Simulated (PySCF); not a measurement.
**CH5FOSi: geometry relaxation (part 1 of 3)**

The run: geometry relaxation of CH5FOSi, SMILES CO[SiH2]F. Method and program: PBE0/def2-TZVP, RKS, dispersion D4 (PySCF 2.14.0).

The atoms were displaced at random from an optimised geometry. Figures and captions count atoms from 1; the log counts them from 0 in places.

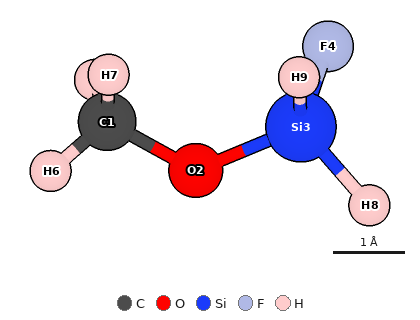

Fig. 1: The structure as given in the input (ball-and-stick view, seen at a tilt; atoms are numbered from 1 in the order of the input). Bond lengths as drawn: C–H 1.07 to 1.14 Å, C–O 1.45 Å, F–Si 1.59 Å, H–Si 1.48 to 1.51 Å and O–Si 1.65 Å.

## Input file (run.py)
```python
# CO[SiH2]F
from pyscf import gto, dft
from pyscf.geomopt.geometric_solver import kernel as optimise

mol = gto.M(
    atom='input.xyz',
    charge=0,
    spin=0,
    basis='def2-tzvp',
    max_memory=1860,
    verbose=3,
)

calc0 = dft.RKS(mol)
calc0.xc = 'pbe0'
calc0 = calc0.density_fit(auxbasis='def2-universal-jkfit')
calc0.max_cycle = 100
calc0.conv_tol = 1e-09
calc0.disp = 'd4'
calc0.grids.level = 4
converged, mol_eq = optimise(calc0, maxsteps=100)
print('converged:', converged)
print(mol_eq.tostring())

calc0.reset(mol_eq)
mol = mol_eq
calc0.kernel()
etot = calc0.e_tot
print('E = %.10f Eh' % etot)
```

## File input.xyz
```
9
CH5FOSi
C     -0.283908     1.198185    -0.664934
O     -0.751116    -0.080829    -0.169645
Si     0.170300    -1.160692     0.668261
F      1.223761    -1.864149    -0.299320
H      0.149385     0.987139    -1.652797
H     -1.104151     1.860644    -0.816322
H      0.480187     1.685627     0.024539
H     -0.741873    -2.159377     1.260844
H      1.010809    -0.436725     1.687718
```

Hardware: 1 thread of Intel Xeon @ 2.70GHz, 189 GiB of memory available, shared host.

Command:
```bash
OMP_NUM_THREADS=1 python run.py
```

## The program's output
```
#|     Arguments passed to driver run_optimizer():      |#
customengine              <pyscf.geomopt.geometric_solver.PySCFEngine object>
maxiter                   100
----------------------------------------------------------
Custom engine selected.
Bonds will be generated from interatomic distances less than 1.20 times sum of covalent radii
27 internal coordinates being used (instead of 27 Cartesians)
Internal coordinate system (atoms numbered from 1):
Distance 1-2
Distance 1-5
Distance 1-6
Distance 1-7
Distance 2-3
Distance 3-4
Distance 3-8
Distance 3-9
Angle 2-1-5
Angle 2-1-6
Angle 2-1-7
Angle 5-1-6
Angle 5-1-7
Angle 6-1-7
Angle 1-2-3
Angle 2-3-4
Angle 2-3-8
Angle 2-3-9
Angle 4-3-8
Angle 4-3-9
Angle 8-3-9
Dihedral 5-1-2-3
Dihedral 6-1-2-3
Dihedral 7-1-2-3
Dihedral 1-2-3-4
Dihedral 1-2-3-8
Dihedral 1-2-3-9
Translation-X 1-9
Translation-Y 1-9
Translation-Z 1-9
Rotation-A 1-9
Rotation-B 1-9
Rotation-C 1-9
<class 'geometric.internal.Distance'> : 8
<class 'geometric.internal.Angle'> : 13
<class 'geometric.internal.Dihedral'> : 6
<class 'geometric.internal.TranslationX'> : 1
<class 'geometric.internal.TranslationY'> : 1
<class 'geometric.internal.TranslationZ'> : 1
<class 'geometric.internal.RotationA'> : 1
<class 'geometric.internal.RotationB'> : 1
<class 'geometric.internal.RotationC'> : 1
> ===== Optimization Info: ====
> Job type: Energy minimization
> Maximum number of optimization cycles: 100
> Initial / maximum trust radius (Angstrom): 0.100 / 0.300
> Convergence Criteria:
> Will converge when all 5 criteria are reached:
>  |Delta-E| < 1.00e-06
>  RMS-Grad  < 3.00e-04
>  Max-Grad  < 4.50e-04
>  RMS-Disp  < 1.20e-03
>  Max-Disp  < 1.80e-03
> === End Optimization Info ===

Geometry optimization cycle 1
Cartesian coordinates (Angstrom)
 Atom        New coordinates             dX        dY        dZ
   C  -0.283908   1.198185  -0.664934    0.000000  0.000000  0.000000
   O  -0.751116  -0.080829  -0.169645    0.000000  0.000000  0.000000
  Si   0.170300  -1.160692   0.668261    0.000000  0.000000  0.000000
   F   1.223761  -1.864149  -0.299320    0.000000  0.000000  0.000000
   H   0.149385   0.987139  -1.652797    0.000000  0.000000  0.000000
   H  -1.104151   1.860644  -0.816322    0.000000  0.000000  0.000000
   H   0.480187   1.685627   0.024539    0.000000  0.000000  0.000000
   H  -0.741873  -2.159377   1.260844    0.000000  0.000000  0.000000
   H   1.010809  -0.436725   1.687718    0.000000  0.000000  0.000000

WARN: Mole.unit (angstrom) is changed to Bohr

converged SCF energy = -505.520980247142
--------------- DFRKS_Scanner gradients ---------------
         x                y                z
0 C    -0.0273591537     0.0257308222    -0.0082862343
1 O    -0.0084101823    -0.0099854420    -0.0077695387
2 Si     0.0016479077    -0.0214642121     0.0010210871
3 F     0.0009873803     0.0033958155     0.0008891363
4 H    -0.0042324137    -0.0070832451    -0.0048211215
5 H     0.0164305711    -0.0078370750    -0.0033391413
6 H     0.0166805362     0.0127832856     0.0153154620
7 H    -0.0006510566     0.0005326672     0.0027899500
8 H     0.0049475011     0.0038888593     0.0042291481
----------------------------------------------
cycle 1: E = -505.520980247  dE = -505.521  norm(grad) = 0.0579991
Step    0 : Gradient = 1.933e-02/3.846e-02 (rms/max) Energy = -505.5209802471
Hessian Eigenvalues: 2.30000e-02 2.30000e-02 5.00000e-02 ... 3.83821e-01 4.28937e-01 5.23951e-01

Geometry optimization cycle 2
Cartesian coordinates (Angstrom)
 Atom        New coordinates             dX        dY        dZ
   C  -0.267735   1.164373  -0.677283    0.016173 -0.033812 -0.012349
   O  -0.741419  -0.072770  -0.168678    0.009697  0.008059  0.000967
  Si   0.179417  -1.119884   0.669666    0.009117  0.040808  0.001405
   F   1.202681  -1.872821  -0.295390   -0.021080 -0.008672  0.003930
   H   0.187973   1.034931  -1.662125    0.038588  0.047792 -0.009328
   H  -1.130564   1.823713  -0.759180   -0.026413 -0.036931  0.057142
   H   0.458196   1.608621   0.007901   -0.021991 -0.077006 -0.016638
   H  -0.743046  -2.117096   1.239845   -0.001173  0.042281 -0.020999
   H   1.003977  -0.415574   1.680850   -0.006832  0.021151 -0.006868
converged SCF energy = -505.525159096188
--------------- DFRKS_Scanner gradients ---------------
         x                y                z
0 C     0.0045337647     0.0045539797    -0.0032383669
1 O    -0.0040814437    -0.0000463525    -0.0000057191
2 Si     0.0035676059    -0.0008420199     0.0014856576
3 F    -0.0012040035     0.0006232413     0.0002045142
4 H    -0.0000059155     0.0003031420    -0.0003300383
5 H    -0.0007630703    -0.0025181145     0.0013757880
6 H    -0.0017097448    -0.0023814675     0.0005089297
7 H    -0.0001507459     0.0008233426    -0.0002450090
8 H    -0.0001837628    -0.0005645287     0.0002839723
----------------------------------------------
cycle 2: E = -505.525159096  dE = -0.00417885  norm(grad) = 0.0102484
Step    1 : Displace = 5.016e-02/8.204e-02 (rms/max) Trust = 1.000e-01 (=) Grad = 3.416e-03/7.196e-03 (rms/max) E (change) = -505.5251590962 (-4.179e-03) Quality = 0.939
Hessian Eigenvalues: 2.29517e-02 2.30158e-02 4.99988e-02 ... 3.80934e-01 4.22666e-01 5.23950e-01

Geometry optimization cycle 3
Cartesian coordinates (Angstrom)
 Atom        New coordinates             dX        dY        dZ
   C  -0.272385   1.164690  -0.670791   -0.004650  0.000317  0.006492
   O  -0.741707  -0.070896  -0.161509   -0.000287  0.001874  0.007169
  Si   0.175353  -1.123383   0.668502   -0.004065 -0.003499 -0.001164
   F   1.208126  -1.868568  -0.294341    0.005445  0.004253  0.001049
   H   0.180399   1.022365  -1.654569   -0.007573 -0.012566  0.007557
   H  -1.124236   1.839726  -0.766109    0.006328  0.016013 -0.006929
   H   0.465157   1.621357  -0.004060    0.006961  0.012736 -0.011961
   H  -0.738675  -2.132030   1.235840    0.004371 -0.014934 -0.004005
   H   0.997088  -0.415364   1.679063   -0.006889  0.000210 -0.001786
converged SCF energy = -505.525343817119
--------------- DFRKS_Scanner gradients ---------------
         x                y                z
0 C     0.0020923397     0.0023842995    -0.0000807146
1 O    -0.0015150586    -0.0018324647    -0.0002573865
2 Si     0.0012036281    -0.0001595427     0.0001470515
3 F    -0.0003441629     0.0003384224     0.0002186219
4 H    -0.0001948061    -0.0002535012     0.0005112205
5 H    -0.0003327650     0.0000786450     0.0000531769
6 H    -0.0006165209    -0.0005262961    -0.0006150559
7 H    -0.0001247494     0.0001701884     0.0002166458
8 H    -0.0001581479    -0.0002493419    -0.0001539684
----------------------------------------------
cycle 3: E = -505.525343817  dE = -0.000184721  norm(grad) = 0.00439164
Step    2 : Displace = 1.279e-02/1.846e-02 (rms/max) Trust = 1.414e-01 (+) Grad = 1.464e-03/3.173e-03 (rms/max) E (change) = -505.5253438171 (-1.847e-04) Quality = 1.096
Hessian Eigenvalues: 2.21480e-02 2.30259e-02 4.99579e-02 ... 3.91804e-01 4.23917e-01 5.21956e-01

Geometry optimization cycle 4
Cartesian coordinates (Angstrom)
 Atom        New coordinates             dX        dY        dZ
   C  -0.273512   1.164669  -0.671387   -0.001127 -0.000021 -0.000596
   O  -0.739082  -0.066685  -0.157392    0.002624  0.004211  0.004117
  Si   0.174590  -1.123166   0.669294   -0.000762  0.000217  0.000792
   F   1.209769  -1.866785  -0.293328    0.001643  0.001783  0.001014
   H   0.174795   1.022122  -1.658068   -0.005605 -0.000243 -0.003499
   H  -1.124020   1.841345  -0.765108    0.000216  0.001619  0.001001
   H   0.468839   1.625447  -0.009651    0.003683  0.004090 -0.005591
   H  -0.738865  -2.136179   1.229739   -0.000190 -0.004149 -0.006101
   H   0.995522  -0.417166   1.683367   -0.001567 -0.001802  0.004303
converged SCF energy = -505.525367553421
--------------- DFRKS_Scanner gradients ---------------
         x                y                z
0 C     0.0003647136     0.0003658728     0.0001883677
1 O    -0.0005091723    -0.0006069865    -0.0003179560
2 Si     0.0001730762     0.0001295305    -0.0001093727
3 F    -0.0000584482     0.0000412365     0.0000831717
4 H    -0.0000621765    -0.0001025111     0.0000896724
5 H    -0.0000469392     0.0000877552    -0.0000346459
6 H     0.0001033209     0.0000536308     0.0000026072
7 H    -0.0000050737    -0.0000311382     0.0001393027
8 H     0.0000513919     0.0000133453    -0.0000018501
----------------------------------------------
cycle 4: E = -505.525367553  dE = -2.37363e-05  norm(grad) = 0.00108267
Step    3 : Displace = 5.064e-03/7.540e-03 (rms/max) Trust = 2.000e-01 (+) Grad = 3.609e-04/8.537e-04 (rms/max) E (change) = -505.5253675534 (-2.374e-05) Quality = 1.309
Hessian Eigenvalues: 1.75485e-02 2.30395e-02 4.95626e-02 ... 3.90450e-01 4.23415e-01 5.22030e-01

Geometry optimization cycle 5
Cartesian coordinates (Angstrom)
 Atom        New coordinates             dX        dY        dZ
   C  -0.274353   1.166241  -0.672907   -0.000840  0.001571 -0.001520
   O  -0.735632  -0.062419  -0.152953    0.003451  0.004267  0.004439
  Si   0.175316  -1.123117   0.670526    0.000726  0.000049  0.001232
   F   1.211467  -1.864580  -0.293293    0.001698  0.002205  0.000034
   H   0.169423   1.022856  -1.661874   -0.005372  0.000734 -0.003806
   H  -1.125303   1.842522  -0.764222   -0.001284  0.001177  0.000886
   H   0.470947   1.630311  -0.016507    0.002108  0.004864 -0.006856
   H  -0.740410  -2.138079   1.223093   -0.001544 -0.001899 -0.006646
   H   0.994879  -0.422009   1.689117   -0.000643 -0.004843  0.005750
converged SCF energy = -505.525375141752
--------------- DFRKS_Scanner gradients ---------------
         x                y                z
0 C    -0.0002006865    -0.0003913955     0.0003117117
1 O    -0.0000369650     0.0000725662    -0.0002641814
2 Si    -0.0001030352     0.0001468538     0.0000844525
3 F     0.0000434980    -0.0001155726    -0.0000288096
4 H     0.0000239997     0.0000480408    -0.0000821427
5 H     0.0000826064     0.0000615243    -0.0000234611
6 H     0.0001195524     0.0001031261     0.0000392260
7 H     0.0000506162    -0.0000513238     0.0000113162
8 H     0.0000329161     0.0000759777    -0.0000101577
----------------------------------------------
cycle 5: E = -505.525375142  dE = -7.58833e-06  norm(grad) = 0.000694254
Step    4 : Displace = 5.561e-03/8.579e-03 (rms/max) Trust = 2.828e-01 (+) Grad = 2.314e-04/5.391e-04 (rms/max) E (change) = -505.5253751418 (-7.588e-06) Quality = 1.288
Hessian Eigenvalues: 1.19562e-02 2.31608e-02 4.87582e-02 ... 4.14698e-01 4.27186e-01 5.25831e-01

Geometry optimization cycle 6
Cartesian coordinates (Angstrom)
 Atom        New coordinates             dX        dY        dZ
   C  -0.274922   1.168527  -0.674297   -0.000569  0.002286 -0.001390
   O  -0.733374  -0.058818  -0.149587    0.002258  0.003601  0.003366
  Si   0.176056  -1.122830   0.670943    0.000739  0.000287  0.000417
   F   1.212610  -1.861460  -0.294651    0.001143  0.003120 -0.001358
   H   0.165732   1.022949  -1.664336   -0.003690  0.000094 -0.002462
   H  -1.127026   1.843487  -0.764417   -0.001723  0.000965 -0.000194
   H   0.471952   1.634911  -0.021438    0.001005  0.004600 -0.004931
   H  -0.742041  -2.138552   1.218014   -0.001631 -0.000473 -0.005079
   H   0.995108  -0.427012   1.693473    0.000229 -0.005003  0.004356
converged SCF energy = -505.525377868408
--------------- DFRKS_Scanner gradients ---------------
         x                y                z
0 C    -0.0002592838    -0.0003737084     0.0002083285
1 O     0.0001101636     0.0002302563    -0.0002167824
2 Si    -0.0000907489     0.0000433843     0.0001741566
3 F     0.0000415572    -0.0001089389    -0.0000413168
4 H     0.0000203474     0.0000442703    -0.0000876079
5 H     0.0000592779     0.0000149487     0.0000041674
6 H     0.0000908610     0.0000649991     0.0000420146
7 H     0.0000303900    -0.0000299461    -0.0000321601
8 H     0.0000126956     0.0000631522    -0.0000147630
----------------------------------------------
cycle 6: E = -505.525377868  dE = -2.72666e-06  norm(grad) = 0.000673392
Step    5 : Displace = 4.366e-03/7.744e-03 (rms/max) Trust = 3.000e-01 (+) Grad = 2.245e-04/5.003e-04 (rms/max) E (change) = -505.5253778684 (-2.727e-06) Quality = 1.261
Hessian Eigenvalues: 7.72478e-03 2.33008e-02 4.75040e-02 ... 4.00621e-01 4.28425e-01 5.22857e-01

Geometry optimization cycle 7
Cartesian coordinates (Angstrom)
 Atom        New coordinates             dX        dY        dZ
   C  -0.275519   1.170965  -0.675353   -0.000597  0.002438 -0.001056
   O  -0.732664  -0.055550  -0.146941    0.000710  0.003268  0.002645
  Si   0.176360  -1.122043   0.670457    0.000304  0.000786 -0.000486
   F   1.212869  -1.857516  -0.297430    0.000259  0.003944 -0.002779
   H   0.163718   1.022867  -1.665524   -0.002014 -0.000082 -0.001188
   H  -1.128447   1.844862  -0.765694   -0.001421  0.001375 -0.001277
   H   0.471856   1.638944  -0.024549   -0.000096  0.004033 -0.003111
   H  -0.743022  -2.138415   1.214208   -0.000982  0.000137 -0.003805
   H   0.995699  -0.431030   1.695924    0.000591 -0.004019  0.002451
converged SCF energy = -505.525378963318
--------------- DFRKS_Scanner gradients ---------------
         x                y                z
0 C    -0.0001351069    -0.0000982525     0.0000665725
1 O     0.0001583060     0.0000913226    -0.0001132547
2 Si    -0.0000499775    -0.0000197235     0.0001307099
3 F     0.0000085870    -0.0000416084    -0.0000043572
4 H    -0.0000038690     0.0000111485    -0.0000318149
5 H     0.0000151655    -0.0000035955     0.0000211468
6 H     0.0000229392    -0.0000090488    -0.0000003530
7 H     0.0000008609    -0.0000027759    -0.0000231796
8 H     0.0000018481     0.0000193098    -0.0000119108
----------------------------------------------
cycle 7: E = -505.525378963  dE = -1.09491e-06  norm(grad) = 0.000322298
Step    6 : Displace = 3.202e-03/5.999e-03 (rms/max) Trust = 3.000e-01 (=) Grad = 1.074e-04/2.150e-04 (rms/max) E (change) = -505.5253789633 (-1.095e-06) Quality = 0.980
Hessian Eigenvalues: 4.95874e-03 2.26666e-02 4.57517e-02 ... 3.96111e-01 4.24211e-01 5.22610e-01
```

Time and hardware: the PySCF run behind this (9 atoms in its input) took 8.1 min (wall time) on one thread of Intel Xeon at 2.7 GHz. The machine was shared with other jobs, which can slow a run.
